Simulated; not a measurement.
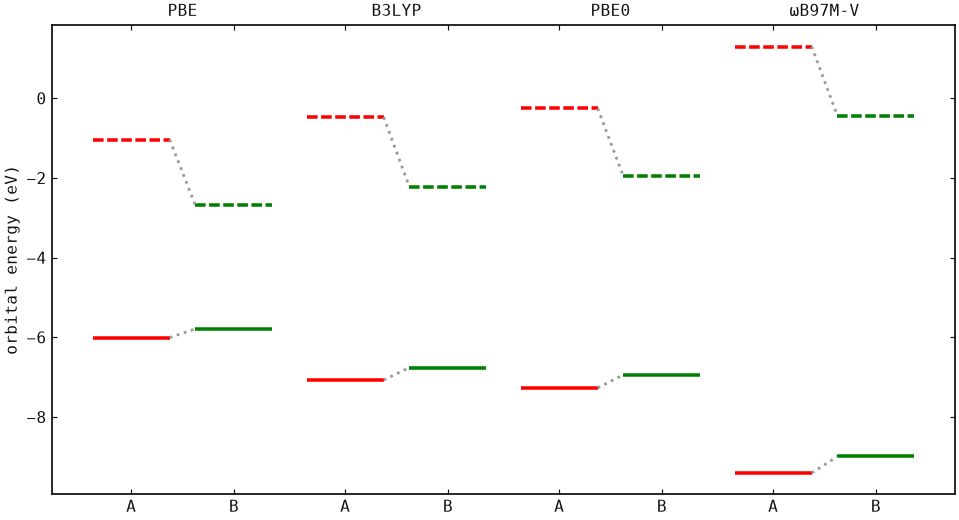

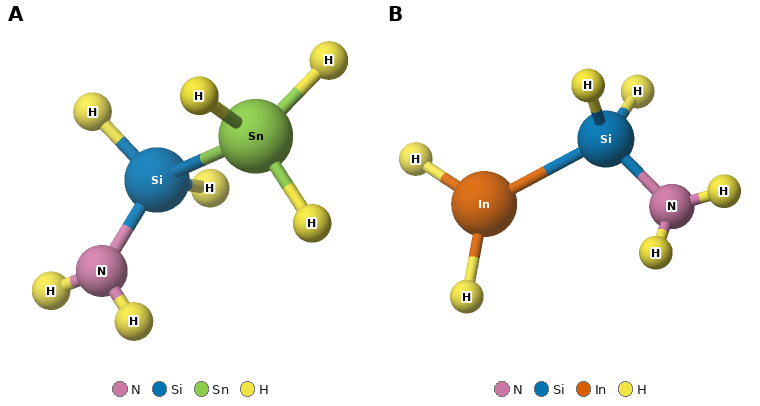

One change: A, SnSiNH₇ (SMILES N[SiH2][SnH3]), becomes B, InSiNH₆ (SMILES N[SiH2][InH2]). SnH₃ on Si is replaced by InH₂. HOMO (solid) and LUMO (dashed) computed in def2-TZVPP at PBE0-D4/def2-TZVP geometries, both minima by their frequencies, gas phase. Empty levels above zero depend strongly on the basis.

Q: What does the change do to HOMO and LUMO?

A: PBE: the HOMO rises by 0.22 eV, the LUMO falls by 1.65 eV, and the separation goes from 4.96 to 3.10 eV. B3LYP: the HOMO rises by 0.32 eV, the LUMO falls by 1.75 eV, and the separation goes from 6.60 to 4.53 eV. PBE0: the HOMO rises by 0.33 eV, the LUMO falls by 1.70 eV, and the separation goes from 7.01 to 4.98 eV. ωB97M-V: the HOMO rises by 0.41 eV, the LUMO falls by 1.73 eV, and the separation goes from 10.70 to 8.56 eV.

Q: Do the functionals agree on the effect?

A: They agree on the direction for both levels; the HOMO shift lies between 0.22 and 0.41 eV and the LUMO shift between −1.75 and −1.65 eV, while the separations themselves differ by up to 5.7 eV between functionals.

Note: core potentials past krypton; spin-orbit coupling is left out, and with In and Sn it can shift these values.
